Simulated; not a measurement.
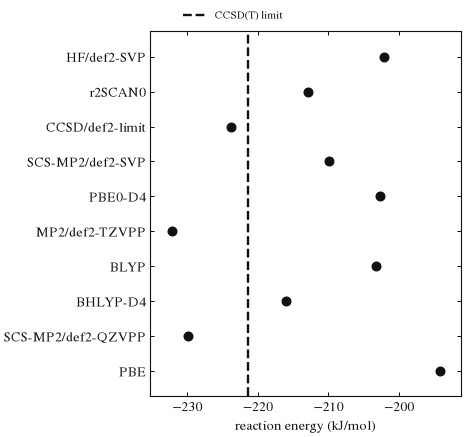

Electronic reaction energy of CH₂AlFO (F[CH]1[O][AlH]1) → CH₂AlFO ([F][Al]1[CH2][O]1) (SMILES in brackets) at several levels (functionals in def2-TZVPP unless a basis is named), isolated molecules at PBE0-D4 triple-zeta geometries, minima by their frequencies, no zero-point or thermal terms. The line is frozen-core CCSD(T) at the basis limit (MP2 extrapolated from triple and quadruple zeta, plus CCSD(T) less MP2 in a smaller set). No dispersion term is added to r2SCAN0, BLYP and PBE. The distance of HF/def2-SVP, SCS-MP2/def2-SVP, MP2/def2-TZVPP and SCS-MP2/def2-QZVPP to the limit includes basis error.

> What range do the values span, the line included?

From −232.2 kJ/mol (MP2/def2-TZVPP) to −194.2 kJ/mol (PBE).

> Give the values.

```tsv
level	kJ/mol	less CCSD(T) limit
HF/def2-SVP	−202.1	19.3
r2SCAN0	−212.9	8.4
CCSD/def2-limit	−223.7	−2.4
SCS-MP2/def2-SVP	−209.9	11.5
PBE0-D4	−202.7	18.7
MP2/def2-TZVPP	−232.2	−10.9
BLYP	−203.2	18.1
BHLYP-D4	−215.9	5.4
SCS-MP2/def2-QZVPP	−229.8	−8.5
PBE	−194.2	27.1
CCSD(T) limit	−221.3	0.0
```
